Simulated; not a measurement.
## InBi (model cell, started as layered BN type): phonons and vibrational spectra

How does InBi (model cell, started as layered BN type) vibrate, and is this structure a minimum?

Calculated with an electronic-structure code; DFT LDA, scalar-relativistic, plane waves, PAW.

The structure was built from a prototype and need not be the compound's stable phase.

### 1. Starting point

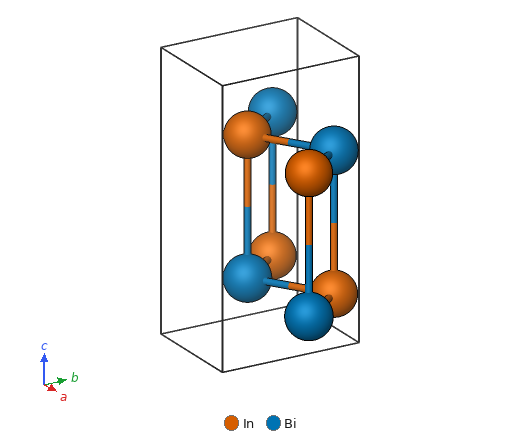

The starting structure, seen slightly off an axis (indium orange, bismuth blue). 2×1×1 cells are drawn.

Structure file:

```cif
data_structure
_symmetry_space_group_name_H-M 'P6_3/mmc'
_symmetry_Int_Tables_number 194
_cell_length_a 4.9398
_cell_length_b 4.9398
_cell_length_c 7.1300
_cell_angle_alpha 90.000
_cell_angle_beta 90.000
_cell_angle_gamma 120.000
_cell_volume 150.67
loop_
_atom_site_label
_atom_site_type_symbol
_atom_site_symmetry_multiplicity
_atom_site_Wyckoff_symbol
_atom_site_fract_x
_atom_site_fract_y
_atom_site_fract_z
_atom_site_occupancy
In1 In 2 c 0.33333 0.66667 0.25000 1
Bi1 Bi 2 d 0.66667 0.33333 0.25000 1
```

### 2. Bringing the structure to rest

The cell and atoms are relaxed, since residual forces and stress would shift the frequencies.

input.yaml reads:

```yaml
crystal:
  lattice:
    - [4.93981, 0.0, 0.0]
    - [-2.4699, 4.278, 0.0]
    - [0.0, 0.0, 7.13]
  atoms:
    - { symbol: In, position: [0.333333, 0.666667, 0.25] }
    - { symbol: In, position: [0.666667, 0.333333, 0.75] }
    - { symbol: Bi, position: [0.666667, 0.333333, 0.25] }
    - { symbol: Bi, position: [0.333333, 0.666667, 0.75] }
kpoints:
  mp_grid: { grid: [9, 9, 6] }
hamiltonian:
  xc: lda
scf:
  occupations: { method: gaussian, width: 0.1 }
output:
  forces: true
  stress: true
  eigenvalues: true
relax:
  adjacent_minimum: "off"
  f_tol: 0.005
  max_steps: 80
  cell: { stress_tol: 0.05 }
```

Command:

```bash
$ dft run input.yaml --threads 4 --pin off --max-ram 7168MiB --backend cpu --events-out ev --progress --plain --runs-dir out
```

Numbers of over 12 decimals in the logs are rounded to 6 here.

The program printed:

```text
Warning: the atoms were moved onto the symmetric positions of the space group found under crystal.symmetry.tolerance 1.0e-5 (fractional; no operation is sought that the atoms, as they stand in a round, miss by more than twice it, and no atom is moved by as much as it), and the run uses the moved positions. Before a round's move an operation carried an atom to 4.94e-6 Å from where it should land, the largest such dist [...]
Engine: dft, aarch64-unknown-linux-gnu
Pseudopotentials: kind: paw
Pseudopotential: In, paw, valence charge 13, recommended cutoff 420 eV (normal), In.paw
Pseudopotential: Bi, paw, valence charge 15, recommended cutoff 420 eV (normal), Bi.paw
Functional definition: SPW92
  exchange = slater_x
  correlation = pw_c
Crystal: 4 atoms, lattice volume = 150.675 Å³
Basis set: ecut = 420 eV, 2969 PW (Γ)
Bands: 34, of which v1, the nominal top of the filled ones, is band 28 counted from 1 (27 counted from 0)
Symmetry: 24 space group operations
Space group: P63/mmc (ITA 194), of the structure as read, at distance tolerance 5.3e-5 Å
k-points: 48 of 486
Non-local potential: In, projectors of the file, l = 0: 2, l = 1: 2, l = 2: 2, l = 3: 2
Non-local potential: Bi, projectors of the file, l = 0: 2, l = 1: 2, l = 2: 2, l = 3: 2
PAW form: soft (Blöchl's): semilocal exchange-correlation on the pseudo side does not see the compensation charge
PAW frozen core: In, regenerated for the run's functional, and the local potential with it (the file was generated under x = pbe(κ = 0.804, μ = 0.219515), c = pbe(β = 0.066725))
PAW frozen core: Bi, regenerated for the run's functional, and the local potential with it (the file was generated under x = pbe(κ = 0.804, μ = 0.219515), c = pbe(β = 0.066725))
PAW one-centre angular grid: In, 590 points (default); XC on 64 Gauss nodes
PAW one-centre angular grid: Bi, 590 points (default); XC on 64 Gauss nodes
Initial density: superposition of atomic densities (neutral atoms: chi_scale 0, normalization atom), corrected by the library's trained network
Initial wavefunctions: pseudopotential atomic-orbital guess
Functional: x = slater, c = lda
SCF iter   1: F=—  HF=-35084.895878 eV  |F-HF|=—  |Δ(HF+E_count)|=         —  Δρ=4.76e-3  dr2=1.92e-2  ethr=1.77e-3  ⟨swp⟩=6.4  Hψ=6913  notcnv=0
preconditioner: auto → LDOS  [metal: Δε(μ)=0.010 eV  Ē_g=17.307 eV  σ=0.100 eV  W_gap=0.06  n_scr=34 (ndim 8)  ℏωp=22.6 eV  f_vac=0.111  D(μ)=2.89/eV (n_scr^D=22)  β→1.0]
SCF iter   2: F=—  HF=-35084.895996 eV  |F-HF|=—  |Δ(HF+E_count)|=   1.18e-4  Δρ=3.16e-3  dr2=1.11e-2  ethr=3.44e-5  ⟨swp⟩=2.0  Hψ=3510  notcnv=0  defer=37
SCF iter   3: F=—  HF=-35084.890482 eV  |F-HF|=—  |Δ(HF+E_count)|=   5.51e-3  Δρ=3.41e-4  dr2=1.00e-4  ethr=1.98e-5  ⟨swp⟩=2.8  Hψ=3352  notcnv=0  defer=37
SCF iter   4: F=—  HF=-35084.890491 eV  |F-HF|=—  |Δ(HF+E_count)|=   8.66e-6  Δρ=6.00e-5  dr2=4.65e-6  ethr=1.79e-7  ⟨swp⟩=2.0  Hψ=2334  notcnv=0  defer=37
SCF iter   5: F=—  HF=-35084.890486 eV  |F-HF|=—  |Δ(HF+E_count)|=   5.22e-6  Δρ=1.51e-5  dr2=4.15e-7  ethr=8.31e-9  ⟨swp⟩=2.0  Hψ=2927  notcnv=0  defer=36
SCF iter   6: F=-35084.890486 eV  HF=-35084.890486 eV  |F-HF|=1.37e-9  |Δ(HF+E_count)|=   9.88e-8  Δρ=2.85e-6  dr2=1.52e-8  ethr=1.79e-10  ⟨swp⟩=9.1  Hψ=7655  notcnv=0
SCF 1 converged in 6 iterations: F = -35084.890486 eV  dr2 = 1.52e-8
  greatest PAW one-centre occupation: 0.987 electrons in one spin orbital (limit 2), on the Bi atom at site 3 (counted from 0), in its partial waves of l = 2
relax step   1: F+E_penalty+E_count = -35084.89048558 eV  Δ(F+E_penalty+E_count) = +0.000e0 eV  max|allowed force component| = 1.116e-16 eV/Å  Δτ_max = 0.0000 Å  P = -0.846 GPa  Ω = 150.675 Å³  (6 SCF iters, dr2 threshold 1.00e-7 eV, accepted)
Crystal: 4 atoms, lattice volume = 145.572 Å³
Basis set: ecut = 420 eV, 2849 PW (Γ)
Initial density: handed on by an earlier stage of this run
Initial wavefunctions: those handed on with the density
iter 1 solved again at ethr=1.07e-5 eV; its pass at ethr=3.10e-3 eV (dr2=6.01e-3 eV) is discarded
SCF iter   1: F=—  HF=-35085.115217 eV  |F-HF|=—  |Δ(HF+E_count)|=         —  Δρ=1.57e-3  dr2=6.16e-3  ethr=1.07e-5  ⟨swp⟩=1.8  Hψ=9843  notcnv=0
preconditioner: auto → LDOS  [metal: Δε(μ)=0.042 eV  Ē_g=17.433 eV  σ=0.100 eV  W_gap=0.23  n_scr=22 (ndim 8)  ℏωp=23.0 eV  f_vac=0.106  D(μ)=2.79/eV (n_scr^D=22)  β→1.0]
SCF iter   2: F=—  HF=-35085.113510 eV  |F-HF|=—  |Δ(HF+E_count)|=   1.71e-3  Δρ=4.88e-4  dr2=2.26e-4  ethr=1.07e-5  ⟨swp⟩=2.8  Hψ=2684  notcnv=0
SCF iter   3: F=—  HF=-35085.113585 eV  |F-HF|=—  |Δ(HF+E_count)|=   7.48e-5  Δρ=2.55e-4  dr2=9.63e-5  ethr=4.04e-7  ⟨swp⟩=2.0  Hψ=2931  notcnv=0
SCF iter   4: F=—  HF=-35085.113546 eV  |F-HF|=—  |Δ(HF+E_count)|=   3.91e-5  Δρ=5.25e-5  dr2=2.59e-6  ethr=1.72e-7  ⟨swp⟩=2.0  Hψ=2986  notcnv=0
SCF iter   5: F=-35085.113546 eV  HF=-35085.113546 eV  |F-HF|=3.80e-8  |Δ(HF+E_count)|=   5.54e-7  Δρ=1.26e-5  dr2=1.57e-7  ethr=7.14e-10  ⟨swp⟩=7.4  Hψ=7509  notcnv=0
SCF 2 converged in 5 iterations: F = -35085.113546 eV  dr2 = 1.57e-7
relax step   2: F+E_penalty+E_count = -35085.11354633 eV  Δ(F+E_penalty+E_count) = -2.231e-1 eV  max|allowed force component| = 6.014e-17 eV/Å  Δτ_max = 0.0000 Å  P = -0.651 GPa  Ω = 145.572 Å³  energy of the carried Pulay correction = +5.681e-4 eV  (5 SCF iters, dr2 threshold 4.00e-7 eV, accepted)
Crystal: 4 atoms, lattice volume = 141.160 Å³
Basis set: ecut = 420 eV, 2751 PW (Γ)
iter 1 solved again at ethr=8.30e-6 eV; its pass at ethr=3.10e-3 eV (dr2=4.65e-3 eV) is discarded
SCF iter   1: F=—  HF=-35085.290955 eV  |F-HF|=—  |Δ(HF+E_count)|=         —  Δρ=1.54e-3  dr2=4.64e-3  ethr=8.30e-6  ⟨swp⟩=2.2  Hψ=10323  notcnv=0
preconditioner: auto → LDOS  [metal: Δε(μ)=0.057 eV  Ē_g=17.515 eV  σ=0.100 eV  W_gap=0.31  n_scr=22 (ndim 8)  ℏωp=23.4 eV  f_vac=0.107  D(μ)=3.20/eV (n_scr^D=22)  β→1.0]
SCF iter   2: F=—  HF=-35085.289826 eV  |F-HF|=—  |Δ(HF+E_count)|=   1.13e-3  Δρ=4.50e-4  dr2=2.36e-4  ethr=8.28e-6  ⟨swp⟩=2.1  Hψ=2019  notcnv=0
SCF iter   3: F=—  HF=-35085.289859 eV  |F-HF|=—  |Δ(HF+E_count)|=   3.35e-5  Δρ=1.78e-4  dr2=4.89e-5  ethr=4.21e-7  ⟨swp⟩=2.0  Hψ=2905  notcnv=0
SCF iter   4: F=—  HF=-35085.289840 eV  |F-HF|=—  |Δ(HF+E_count)|=   1.94e-5  Δρ=4.22e-5  dr2=1.67e-6  ethr=8.74e-8  ⟨swp⟩=2.0  Hψ=2986  notcnv=0
SCF iter   5: F=-35085.289840 eV  HF=-35085.289840 eV  |F-HF|=1.22e-8  |Δ(HF+E_count)|=   3.51e-7  Δρ=6.97e-6  dr2=4.33e-8  ethr=7.14e-10  ⟨swp⟩=7.3  Hψ=7710  notcnv=0
SCF 3 converged in 5 iterations: F = -35085.289840 eV  dr2 = 4.33e-8
relax step   3: F+E_penalty+E_count = -35085.28983966 eV  Δ(F+E_penalty+E_count) = -1.763e-1 eV  max|allowed force component| = 5.609e-17 eV/Å  Δτ_max = 0.0000 Å  P = -0.166 GPa  Ω = 141.160 Å³  energy of the carried Pulay correction = +1.072e-3 eV  (5 SCF iters, dr2 threshold 4.00e-7 eV, accepted)
[...]
relax step   4: F+E_penalty+E_count = -35085.32048160 eV  Δ(F+E_penalty+E_count) = -3.064e-2 eV  max|allowed force component| = 7.633e-17 eV/Å  Δτ_max = 0.0000 Å  P = -1.317 GPa  Ω = 146.187 Å³  energy of the carried Pulay correction = +4.079e-4 eV  (5 SCF iters, dr2 threshold 4.00e-7 eV, accepted)
[...]
relax step   5: F+E_penalty+E_count = -35085.35692413 eV  Δ(F+E_penalty+E_count) = -3.644e-2 eV  max|allowed force component| = 1.550e-16 eV/Å  Δτ_max = 0.0000 Å  P = +1.416 GPa  Ω = 135.837 Å³  energy of the carried Pulay correction = +1.708e-3 eV  (6 SCF iters, dr2 threshold 4.00e-7 eV, accepted)
[...]
relax step   6: F+E_penalty+E_count = -35085.37480526 eV  Δ(F+E_penalty+E_count) = -1.788e-2 eV  max|allowed force component| = 6.014e-17 eV/Å  Δτ_max = 0.0000 Å  P = -0.171 GPa  Ω = 140.808 Å³  energy of the carried Pulay correction = +1.081e-3 eV  (5 SCF iters, dr2 threshold 4.00e-7 eV, accepted)
[...]
relax step   7: F+E_penalty+E_count = -35085.37522988 eV  Δ(F+E_penalty+E_count) = -4.246e-4 eV  max|allowed force component| = 3.816e-17 eV/Å  Δτ_max = 0.0000 Å  P = -0.003 GPa  Ω = 140.244 Å³  energy of the carried Pulay correction = +1.151e-3 eV  (4 SCF iters, dr2 threshold 1.66e-7 eV, accepted)
Initial wavefunctions: pseudopotential atomic-orbital guess (no wavefunctions were taken with the density)
iter 1 solved again at ethr=2.99e-8 eV; its pass at ethr=3.10e-3 eV (dr2=1.67e-5 eV) is discarded
SCF iter   1: F=—  HF=-35085.374561 eV  |F-HF|=—  |Δ(HF+E_count)|=         —  Δρ=2.69e-4  dr2=3.31e-6  ethr=2.99e-8  ⟨swp⟩=4.0  Hψ=12368  notcnv=0
preconditioner: auto → LDOS  [metal: Δε(μ)=0.026 eV  Ē_g=17.550 eV  σ=0.100 eV  W_gap=0.15  n_scr=22 (ndim 8)  ℏωp=23.5 eV  f_vac=0.112  D(μ)=2.54/eV (n_scr^D=20)  β→1.0]
SCF iter   2: F=—  HF=-35085.374701 eV  |F-HF|=—  |Δ(HF+E_count)|=   1.40e-4  Δρ=7.16e-6  dr2=4.46e-8  ethr=5.90e-9  ⟨swp⟩=2.0  Hψ=2900  notcnv=0
SCF iter   3: F=—  HF=-35085.374701 eV  |F-HF|=—  |Δ(HF+E_count)|=   1.20e-8  Δρ=4.43e-6  dr2=2.11e-8  ethr=7.96e-11  ⟨swp⟩=2.0  Hψ=2986  notcnv=0
SCF iter   4: F=—  HF=-35085.374701 eV  |F-HF|=—  |Δ(HF+E_count)|=   1.04e-8  Δρ=1.13e-6  dr2=1.47e-9  ethr=3.76e-11  ⟨swp⟩=2.0  Hψ=2705  notcnv=0
SCF iter   5: F=—  HF=-35085.374701 eV  |F-HF|=—  |Δ(HF+E_count)|=  6.69e-10  Δρ=2.11e-7  dr2=4.81e-11  ethr=2.63e-12  ⟨swp⟩=2.0  Hψ=2976  notcnv=0
SCF iter   6: F=-35085.374701 eV  HF=-35085.374701 eV  |F-HF|=1.46e-11  |Δ(HF+E_count)|=  2.91e-11  Δρ=2.08e-8  dr2=6.99e-13  ethr=1.00e-12  ⟨swp⟩=5.3  Hψ=5964  notcnv=0
SCF 8 converged in 6 iterations: F = -35085.374701 eV  dr2 = 6.99e-13
relax step   8: F+E_penalty+E_count = -35085.37470084 eV  Δ(F+E_penalty+E_count) = +5.290e-4 eV  max|allowed force component| = 3.469e-17 eV/Å  Δτ_max = 0.0000 Å  P = -0.010 GPa  Ω = 140.244 Å³  stress off target by 1.04e-2 GPa  SCF on the basis re-selected at this cell (its energy is not comparable with the rows above)  (6 SCF iters)
basis re-selected at this cell: Δ(F+E_penalty+E_count) = +5.290e-4 eV, ΔP = -0.007 GPa vs the last step (what re-selecting the basis moved, of the pressure what is left beyond the Pulay correction that the steps carried, after the strain that the cell walked since its last selection, with what the two solves' SCF thresholds leave and, on support functions, any second-order correction that the steps lacked; it is no measure of the basis error at this ecutwfc). The dense FFT grid was sized anew with the basis: this SCF ran on 36×36×45 points, the steps before it on 36×36×48, so part of this shift can come from that change (see relax.cell in the input reference). [rest of the remark cut]
SCF converged after 6 iterations
Free energy (F): -35085.374701 eV
Harris-Foulkes:  -35085.374701 eV  (|F-HF|=1.46e-11)
Internal energy: -35085.362017 eV  (E = F + TS)
E sigma→0 (E₀):  -35085.368359 eV
Entropy (-TS):   -0.012684 eV (-3.171 meV/atom)
Fermi energy:    7.625891 eV
--- Per-component energies (eV) ---
  E_band       = -382.834340
  E_kinetic    = 1094.861076
  E_local      = -6182.534056  (includes V_loc(G=0)·N_el)
  E_nonlocal   = 1864.483594
  E_hartree    = 2256.228766
  E_xc         = -728.292046
  E_vxc        = -491.697334  (∫ρ·V_xc dr)
  E_paw        = -28734.048652  (= ΣΔE_a)
  E_vpaw       = -1180.404063  (= ΣTr[D̂ρ^β])
  E_aug_tail   = -0.001021  (compensation charges beyond the density's cutoff)
  E_ewald      = -4656.618982
  E_core_change = 0.559303  (= ΣΔE_core)
  E_smearing   = -0.012684  (= −TS)
  E_closure    = 0.000000  (closes the sum)
  Σ components = -35085.374701   (vs F -35085.374701, Δ=0.00e0)
--- Forces (eV/Å), atoms counted from 1 ---
  atom   1  In     0.00000000     0.00000000     0.00000000
  atom   2  In     0.00000000     0.00000000     0.00000000
  atom   3  Bi     0.00000000    -0.00000000     0.00000000
  atom   4  Bi    -0.00000000     0.00000000     0.00000000
  max |Σ_I F_I| component: 2.78e-17 eV/Å
--- Stress (GPa, compression-positive) ---
       -0.010370       0.000000       0.000000
        0.000000      -0.010370      -0.000000
        0.000000      -0.000000      -0.008902
  P = ⅓ Tr σ = -0.0099 GPa (-0.099 kbar)
--- Band table (eV; the first three rows and the last of 48) ---
  k-point 0: bands = [... 24 lower, 5.6577, 5.6577, 5.9327, 7.6007, 7.7024, 7.7024, 9.8415, 9.8415, ... 2 higher]
  k-point 1: bands = [... 24 lower, 5.2142, 5.7684, 5.7684, 7.5396, 7.5396, 8.6080, 9.8622, 9.8622, ... 2 higher]
  k-point 2: bands = [... 24 lower, 6.0860, 6.0860, 6.4008, 7.1033, 7.1033, 10.0120, 10.0578, 10.0578, ... 2 higher]
  k-point 47: bands = [... 24 lower, 4.8423, 4.8423, 8.5094, 8.5094, 10.1384, 10.1384, 10.8872, 10.8872, ... 2 higher]
--- Relaxed structure (7 steps of the walk, 7 accepted, 1 SCFs on fresh bases) ---
  F+E_penalty+E_count = -35085.37470084 eV   max|allowed force component| = 3.469e-17 eV/Å   (the final SCF, on the basis selected at the relaxed cell)
  cell:  # Å, volume = 140.2443 Å³
    - [5.137684, -3.0023862631568304e-6, 0.0]
    - [-2.568839, 4.449366, 0.0]
    - [0.0, 0.0, 6.135076]
  atoms:
    - { symbol: In, position: [0.333333, 0.666667, 0.25] }
    - { symbol: In, position: [0.666667, 0.333333, 0.75] }
    - { symbol: Bi, position: [0.666667, 0.333333, 0.25] }
    - { symbol: Bi, position: [0.333333, 0.666667, 0.75] }
```

The job ended after 26 s (4 threads of Arm Neoverse V2, shared host; peak memory 0.58 GiB).

Step by step:

```csv
step,energy less that of the first step (eV),largest force component (eV/Å),pressure (GPa),volume (Å³)
1,0.0000,0.0000,-0.85,150.67
2,-0.2231,0.0000,-0.65,145.57
3,-0.3994,0.0000,-0.17,141.16
4,-0.4300,0.0000,-1.32,146.19
5,-0.4664,0.0000,1.42,135.84
6,-0.4843,0.0000,-0.17,140.81
7,-0.4847,0.0000,0.00,140.24
8*,-0.4842,0.0000,-0.01,140.24
```

Relaxation steps marked * repeat the geometry before them on a plane-wave basis chosen anew for their cell, so energy and pressure can jump there.

Forces are held to the 24 operations that the run works with; a distortion that breaks them can't arise in this run.

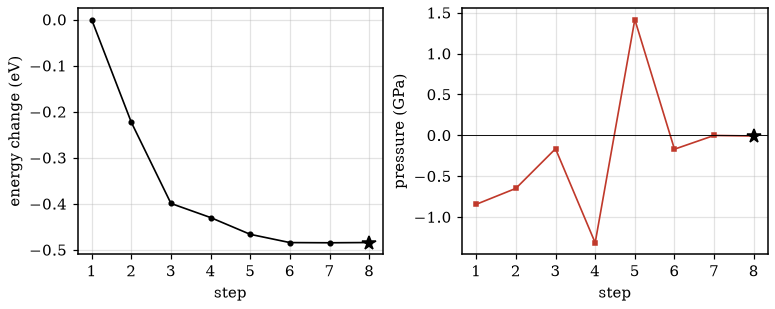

Energy and pressure along the relaxation. Stars mark steps on a basis chosen anew.

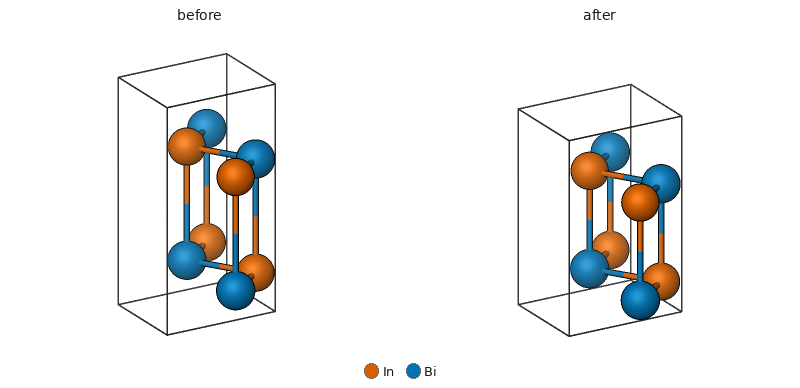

The structure before and after the relaxation, drawn at the same scale.

```csv
cell as run,before,after,change
a (Å),4.940,5.138,+4.0 %
b (Å),4.940,5.138,+4.0 %
c (Å),7.130,6.135,-14.0 %
volume (Å³/atom),37.67,35.06,-6.9 %
```

This step gave:

| Item | Value |
| --- | --- |
| pressure | -0.009880 GPa |
| volume per atom | 35.06 Å³ |
| gap on the k-mesh | 0 eV |

In this step the volume went from 37.67 to 35.06 Å³/atom.

[end of part 1 of 2]

[Logs are printed without paths, hosts, clocks, repeated set-up lines and the standing remarks that a program may print on its own settings, such as how far it seeks lower states.]

[Hosts, paths, dates, database ids (printed as entryN), source tags and the programs' standing remarks are cut or masked in the printed files.]
